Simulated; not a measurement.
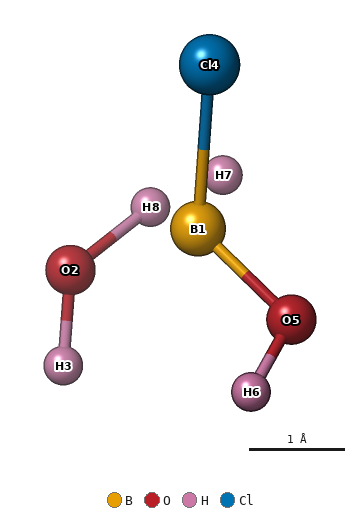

Figure 1. The starting structure (ball-and-stick view, seen at a tilt; atoms are numbered from 1 in the order of the input). Bond lengths as drawn: B–Cl 1.86 Å, B–O 1.41 Å and H–O 1.01 to 1.23 Å.

# Run report: BH$_{4}$ClO$_{2}$, geometry relaxation

- system: BH$_{4}$ClO$_{2}$
- method: RKS BLYP/def2-SVP

The input holds or restrains some coordinates. It belongs to a series of runs on one base structure; here: pulled along the bonds that form and break, towards end B. Figures and captions count atoms from 1; the log counts them from 0 in places.

### Log
```
The last accepted step is kept in [file] (removed where the run ends without a failure and the disk answers)
Engine: dft, aarch64-unknown-linux-gnu
Functional definition: BLYP
  parameter beta = 0.0042
  parameter a = 0.04918
  parameter b = 0.132
  parameter c = 0.2533
  parameter d = 0.349
  exchange = b88_x(beta = beta)
  correlation = lyp_c(a = a, b = b, c = c, d = d)
867 factors; their error is unknown
mean field evaluation 1: about -17340.3430 eV, gradient 7.0e1 eV
mean field evaluation 2: about -17300.2164 eV, gradient 1.6e2 eV
mean field evaluation 4: about -17348.7914 eV, gradient 7.8e0 eV
mean field evaluation 8: about -17348.9363 eV, gradient 2.4e-1 eV
mean field evaluation 16: about -17348.9045 eV, gradient 4.6e-5 eV
mean field -17348.90445843 eV, -637.5604793374 hartree, gradient 4.6e-5 eV, S^2 0.000000; 0 other end points of the search recorded, 0 dependent functions left out
the calculation of the forces begins
reference -17348.90474918 eV, -637.5604900224 hartree; 21, 21 occupied and 59, 59 virtual orbitals, 867 factors
relax step   1: F+E_penalty+E_count = -17348.90445843 eV  Δ(F+E_penalty+E_count) = +0.000e0 eV  max|allowed force component| = 3.423e0 eV/Å  E_restraint = 27.08331678 eV  max|allowed force component, restraints' pulls added| = 3.237e1 eV/Å  Δτ_max = 0.0000 Å  (27 SCF iters, accepted)
  distance B 0 - H 6 = 1.4900 Å
  distance H 7 - O 1 = 1.2327 Å
  distance B 0 - O 1 = 1.7600 Å
  distance H 7 - H 6 = 0.8887 Å
these checks for a lower state are left out or cut short: starts, cluster_reference, orbital_swaps, neighbouring_geometries, increment
867 factors; their error is unknown
mean field -17349.30915183 eV, -637.5753515457 hartree, gradient 1.1e-5 eV, S^2 0.000000; 0 other end points of the search recorded, 0 dependent functions left out
[... from here on the field's lines of each further geometry are left out, up to the last ...]
relax step   2: F+E_penalty+E_count = -17349.30915183 eV  Δ(F+E_penalty+E_count) = -4.047e-1 eV  max|allowed force component| = 4.088e0 eV/Å  E_restraint = 11.72267284 eV  max|allowed force component, restraints' pulls added| = 1.942e1 eV/Å  Δτ_max = 0.1950 Å  (36 SCF iters, accepted)
relax step   3: F+E_penalty+E_count = -17350.14321199 eV  Δ(F+E_penalty+E_count) = -8.341e-1 eV  max|allowed force component| = 3.068e0 eV/Å  E_restraint = 2.77744152 eV  max|allowed force component, restraints' pulls added| = 9.224e0 eV/Å  Δτ_max = 0.1948 Å  (35 SCF iters, accepted)
relax step   4: F+E_penalty+E_count = -17350.80491318 eV  Δ(F+E_penalty+E_count) = -6.617e-1 eV  max|allowed force component| = 1.126e0 eV/Å  E_restraint = 0.08779186 eV  max|allowed force component, restraints' pulls added| = 2.289e0 eV/Å  Δτ_max = 0.1971 Å  (31 SCF iters, accepted)
relax step   5: F+E_penalty+E_count = -17351.23264787 eV  Δ(F+E_penalty+E_count) = -4.277e-1 eV  max|allowed force component| = 9.748e-1 eV/Å  E_restraint = 0.02338362 eV  max|allowed force component, restraints' pulls added| = 9.748e-1 eV/Å  Δτ_max = 0.1950 Å  (32 SCF iters, accepted)
relax step   6: F+E_penalty+E_count = -17351.34681962 eV  Δ(F+E_penalty+E_count) = -1.142e-1 eV  max|allowed force component| = 2.154e0 eV/Å  E_restraint = 0.01204439 eV  max|allowed force component, restraints' pulls added| = 2.154e0 eV/Å  Δτ_max = 0.1945 Å  (34 SCF iters, accepted)
relax step   7: F+E_penalty+E_count = -17351.45196651 eV  Δ(F+E_penalty+E_count) = -1.051e-1 eV  max|allowed force component| = 5.574e-1 eV/Å  E_restraint = 0.01413694 eV  max|allowed force component, restraints' pulls added| = 6.477e-1 eV/Å  Δτ_max = 0.1999 Å  (33 SCF iters, accepted)
relax step   8: F+E_penalty+E_count = -17351.47628945 eV  Δ(F+E_penalty+E_count) = -2.432e-2 eV  max|allowed force component| = 5.460e-1 eV/Å  E_restraint = 0.00563751 eV  max|allowed force component, restraints' pulls added| = 2.334e-1 eV/Å  Δτ_max = 0.2000 Å  (29 SCF iters, accepted)
relax step   9: F+E_penalty+E_count = -17351.49024659 eV  Δ(F+E_penalty+E_count) = -1.396e-2 eV  max|allowed force component| = 5.298e-1 eV/Å  E_restraint = 0.00647388 eV  max|allowed force component, restraints' pulls added| = 1.760e-1 eV/Å  Δτ_max = 0.1320 Å  (33 SCF iters, accepted)
the calculation of the forces begins
reference -17351.49453123 eV, -637.6556627572 hartree; 21, 21 occupied and 59, 59 virtual orbitals, 867 factors
relax step  10: F+E_penalty+E_count = -17351.49424248 eV  Δ(F+E_penalty+E_count) = -3.996e-3 eV  max|allowed force component| = 5.789e-1 eV/Å  E_restraint = 0.00638580 eV  max|allowed force component, restraints' pulls added| = 1.120e-1 eV/Å  Δτ_max = 0.0729 Å  (28 SCF iters, accepted)
  distance B 0 - H 6 = 1.1961 Å
  distance H 7 - O 1 = 0.9919 Å
  distance B 0 - O 1 = 2.6107 Å
  distance H 7 - H 6 = 1.8677 Å
867 factors; their error is unknown
mean field evaluation 96: about -17351.5225 eV, gradient 2.6e-1 eV
```

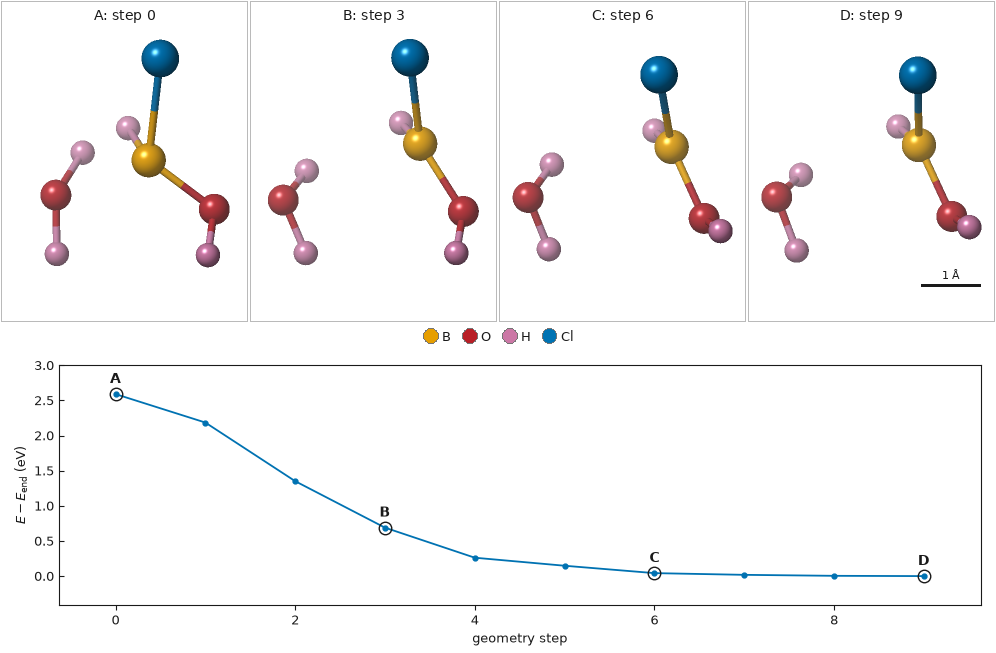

Figure 2. Frames of the restrained relaxation (ball-and-stick view, seen at a tilt) above the curves, on which the letters mark them (the first geometry is step 0 here and step 1 in the log).

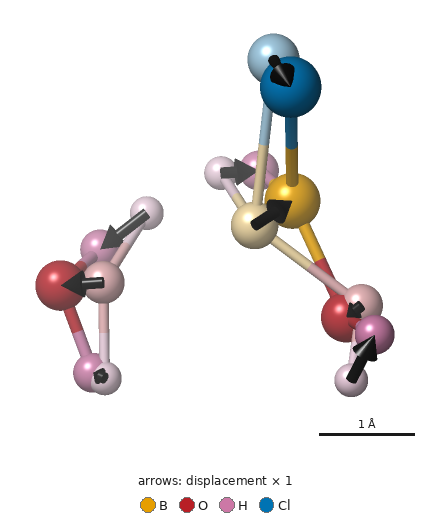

Figure 3. Start (faint) and end (solid) with the displacements as black arrows, at true length (ball-and-stick view, seen at a tilt). The two geometries are laid on each other by the best rigid fit. The largest move after the best rigid fit is that of H8, 0.62 Å. By element the largest moves are H 0.62 Å, B 0.56 Å, Cl 0.53 Å, O 0.46 Å. Distances before and after: B1–H7 1.490 → 1.196 Å, O2–H8 1.233 → 0.992 Å, B1–Cl4 1.860 → 1.785 Å, B1–O5 1.410 → 1.357 Å. Among the angles that change: Cl4–B1–H7 88.4° → 119.9°, H3–O2–H8 124.2° → 101.6°, O5–B1–H7 110.0° → 117.5°. After 9 geometry steps the energy has fallen by 2.590 eV. Largest force component: 3.4 eV/Å at the start, 0.58 eV/Å at the end. (Atoms are counted from 1 in the order of the input.)

```
mean field -17351.49424248 eV, -637.6556521460 hartree, gradient 8.4e-6 eV, S^2 0.000000; 1 other end points of the search recorded, 0 dependent functions left out
the calculation of the forces begins
reference -17351.49453123 eV, -637.6556627572 hartree; 21, 21 occupied and 59, 59 virtual orbitals, 867 factors
Total energy: -17351.49453123 eV, -637.6556627572 hartree
Atom 0 at     0.006932     0.416850    -0.373039 Å, force     0.005464    -0.148517    -0.090181 eV/Å
Atom 1 at     0.112120     0.034653     2.207362 Å, force    -0.035846     0.489310    -0.108788 eV/Å
Atom 2 at    -0.841549    -0.187448     2.208604 Å, force     0.004877    -0.002362     0.005522 eV/Å
Atom 3 at     1.389270    -0.461160    -1.082597 Å, force     0.017984    -0.025942    -0.003781 eV/Å
Atom 4 at    -1.270953    -0.017846    -0.510560 Å, force    -0.112015    -0.049058     0.010196 eV/Å
Atom 5 at    -1.339102    -0.890593    -0.945096 Å, force     0.017772    -0.023404    -0.025333 eV/Å
Atom 6 at     0.172451     1.499065     0.108789 Å, force     0.073689     0.338919    -0.090831 eV/Å
Atom 7 at     0.096730     0.977778     1.900637 Å, force     0.028075    -0.578947     0.303196 eV/Å
Dipole moment:    -0.432539    -0.046134    -0.051671 e Å
```

### Trajectory as extended XYZ (Å, eV, eV/Å), 10 frames, from step=1 to step=10
```
8
Properties=species:S:1:pos:R:3:forces:R:3 step=1 energy=-17348.90446
B     0.0000    0.0000    0.0000    0.3998   3.1945   0.6578
O     0.0000    0.0000    1.7600   -1.2392  -3.4229  -0.0820
H    -0.9095   -0.2814    2.0971    1.0413   0.3943  -0.1926
Cl    1.6108    0.0000   -0.9300   -0.6007  -1.2388   0.4047
O    -1.2211    0.0000   -0.7050    0.5782  -1.9378   1.4831
H    -1.7308   -0.8467   -0.4965    0.4535   1.1436  -0.3871
H     0.3178    1.3778    0.4698   -0.0052   1.6258  -1.6947
H     0.2587    1.1216    1.3187   -0.6276   0.2412  -0.1892
8
Properties=species:S:1:pos:R:3:forces:R:3 step=2 energy=-17349.30915
B     0.0162    0.0914   -0.1062    0.7961   4.0883   0.2997
O     0.0081   -0.0049    1.9050    0.8662   0.0108  -1.1793
H    -0.9163   -0.2851    2.1070    0.1420   0.8742   0.0748
Cl    1.6217   -0.0153   -0.9409    0.1602  -1.6586  -0.2043
O    -1.2289   -0.0075   -0.7119    0.0419  -1.5533   1.1231
H    -1.7243   -0.8431   -0.4944    0.3972   0.6081  -0.4491
H     0.3148    1.3877    0.2751   -0.9439  -0.3695  -0.0135
H     0.2345    1.0482    1.4804   -1.4597  -2.0001   0.3486
8
Properties=species:S:1:pos:R:3:forces:R:3 step=3 energy=-17350.14321
B     0.0367    0.2068   -0.2484    0.2284   3.0675  -0.0976
O     0.0317    0.0097    2.0365    0.6188   0.2432  -0.5280
H    -0.9165   -0.2651    2.1088    0.4346   1.0453  -0.1087
Cl    1.6390   -0.0464   -0.9560    0.6504  -1.8091  -0.6303
O    -1.2396   -0.0188   -0.7099    0.0846  -0.8005   0.6984
H    -1.7163   -0.8456   -0.4973    0.3228  -0.0498  -0.3852
H     0.2931    1.3721    0.1309   -1.0947  -0.0180   0.3284
H     0.1978    0.9587    1.6495   -1.2448  -1.6786   0.7229
8
Properties=species:S:1:pos:R:3:forces:R:3 step=4 energy=-17350.80491
B     0.0495    0.3408   -0.3924   -0.5175   0.4583  -0.3245
O     0.0519   -0.0060    2.1455   -0.1228  -1.0103   0.2162
H    -0.9087   -0.2309    2.1048    0.4644   0.5895  -0.0225
Cl    1.6557   -0.1425   -0.9834   -0.0443  -1.1258  -0.3487
O    -1.2496   -0.0280   -0.6989    0.8030   0.2867   0.5320
H    -1.6844   -0.8730   -0.5097    0.4200  -0.3875  -0.3347
H     0.2442    1.4200    0.0564   -0.5892   0.8491   0.3461
H     0.1672    0.8909    1.7918   -0.4136   0.3400  -0.0638
8
Properties=species:S:1:pos:R:3:forces:R:3 step=5 energy=-17351.23265
B     0.0367    0.4680   -0.4486    0.1959  -0.6202   0.2078
O     0.0536   -0.0656    2.1149   -0.3035  -0.0354   0.0565
H    -0.9264   -0.1908    2.1555    0.4924   0.2613  -0.0500
Cl    1.5783   -0.3210   -0.9957   -0.6744   0.0152   0.0302
O    -1.2388    0.0087   -0.6149   -0.2609  -0.5807   0.3714
H    -1.5234   -0.9477   -0.5757    0.8872   0.9748  -0.4585
H     0.1860    1.5545    0.0653   -0.1520   0.2208  -0.3782
H     0.1599    0.8652    1.8134   -0.1846  -0.2358   0.2209
8
Properties=species:S:1:pos:R:3:forces:R:3 step=6 energy=-17351.34682
B     0.0321    0.4623   -0.3844    0.2539  -0.6645  -0.4893
O     0.0620   -0.0417    2.1837   -0.2758   0.4377  -0.1995
H    -0.9184   -0.1607    2.1815    0.3991   0.1061  -0.0155
Cl    1.4976   -0.3748   -1.0492   -0.4977   0.1281   0.2285
O    -1.2420    0.0196   -0.5412   -0.6490  -1.9198  -0.1027
H    -1.4363   -0.9730   -0.7478    0.8486   2.1538   0.1965
H     0.1726    1.5670    0.0628    0.0190   0.2798  -0.0398
H     0.1582    0.8727    1.8087   -0.0981  -0.5211   0.4217
8
Properties=species:S:1:pos:R:3:forces:R:3 step=7 energy=-17351.45197
B    -0.0308    0.4493   -0.3782   -0.4236  -0.3362   0.0740
O     0.1071   -0.0610    2.1826   -0.1578   0.5574  -0.1817
H    -0.8773   -0.0620    2.2015    0.2572   0.0018   0.0124
Cl    1.4464   -0.3823   -0.8785    0.1536  -0.2295  -0.2917
O    -1.2968   -0.0313   -0.5336    0.0334  -0.3238  -0.3278
H    -1.3865   -0.9297   -0.9366    0.2642   0.4649   0.2381
H     0.0702    1.5548    0.0649   -0.0124   0.3992   0.0206
H     0.2936    0.8334    1.7920   -0.1146  -0.5338   0.4561
8
Properties=species:S:1:pos:R:3:forces:R:3 step=8 energy=-17351.47629
B    -0.0246    0.4281   -0.3733    0.1601  -0.1623  -0.2884
O     0.0655   -0.0408    2.1938    0.1424   0.5184  -0.1530
H    -0.9119   -0.0459    2.2269   -0.0672  -0.0387   0.0110
Cl    1.4100   -0.3759   -1.0751   -0.0177  -0.1411   0.0316
O    -1.2870   -0.0279   -0.5658   -0.0456  -0.0991   0.2334
H    -1.3159   -0.9509   -0.8886    0.0080   0.0708  -0.1514
H     0.1473    1.5026    0.1200   -0.1169   0.3980  -0.0117
H     0.2425    0.8821    1.8763   -0.0631  -0.5460   0.3284
8
Properties=species:S:1:pos:R:3:forces:R:3 step=9 energy=-17351.49025
B    -0.0143    0.4250   -0.3593   -0.0383  -0.3670  -0.1448
O     0.1158    0.0194    2.2197   -0.0203   0.4931  -0.1686
H    -0.8473   -0.1579    2.2001    0.0162  -0.0071   0.0161
Cl    1.3926   -0.4510   -1.0288   -0.0355   0.0117  -0.0529
O    -1.2855   -0.0458   -0.4896    0.0664   0.1405  -0.1089
H    -1.3400   -0.8853   -0.9893    0.0498  -0.0223   0.1087
H     0.1516    1.5212    0.0937   -0.0312   0.2811  -0.0132
H     0.1531    0.9456    1.8674   -0.0070  -0.5298   0.3635
8
Properties=species:S:1:pos:R:3:forces:R:3 step=10 energy=-17351.49424
B     0.0069    0.4168   -0.3730    0.0055  -0.1485  -0.0902
O     0.1121    0.0347    2.2074   -0.0358   0.4893  -0.1088
H    -0.8415   -0.1874    2.2086    0.0049  -0.0024   0.0055
Cl    1.3893   -0.4612   -1.0826    0.0180  -0.0259  -0.0038
O    -1.2710   -0.0178   -0.5106   -0.1120  -0.0491   0.0102
H    -1.3391   -0.8906   -0.9451    0.0178  -0.0234  -0.0253
H     0.1725    1.4991    0.1088    0.0737   0.3389  -0.0908
H     0.0967    0.9778    1.9006    0.0281  -0.5789   0.3032
```

The run was set up as follows.

### The input
```yaml
crystal:
  periodic: [false, false, false]
  atoms:
    - { symbol: B, position_ang: [0.0, 0.0, 0.0] }
    - { symbol: O, position_ang: [0.0, 0.0, 1.76] }
    - { symbol: H, position_ang: [-0.9095, -0.2814, 2.0971] }
    - { symbol: Cl, position_ang: [1.6108, 0.0, -0.93] }
    - { symbol: O, position_ang: [-1.2211, 0.0, -0.705] }
    - { symbol: H, position_ang: [-1.7308, -0.8467, -0.4965] }
    - { symbol: H, position_ang: [0.3178, 1.3778, 0.4698] }
    - { symbol: H, position_ang: [0.2587, 1.1216, 1.3187] }
basis:
  gaussian: { orbitals: def2-SVP }
hamiltonian:
  xc: blyp
relax:
  f_tol: 0.15
  max_steps: 25
  restrain:
    - { distance: [0, 6], at: 1.19, k: 30.0 }
    - { distance: [7, 1], at: 1.01, k: 30.0 }
    - { distance: [0, 1], at: 2.61, k: 30.0 }
    - { distance: [7, 6], at: 1.86, k: 30.0 }
```

Command:
```bash
dft run input.yaml --threads 2 --pin off --max-ram 3072MiB --backend cpu --events-out ev --progress --plain --runs-dir out
```

### Results in brief

- outcome: converged under the restraints of the input
- total energy: −17351.4945 eV
- mean-field energy: −17351.4945 eV
- largest force (length of the vector) at the end, held atoms and coordinates included: 0.654 eV/Å
- hardware: 2 threads of Arm Neoverse V1, 24 GiB of memory available, shared host
- wall time: 13 s (CPU time 26 s)
- peak memory: 0.14 GiB
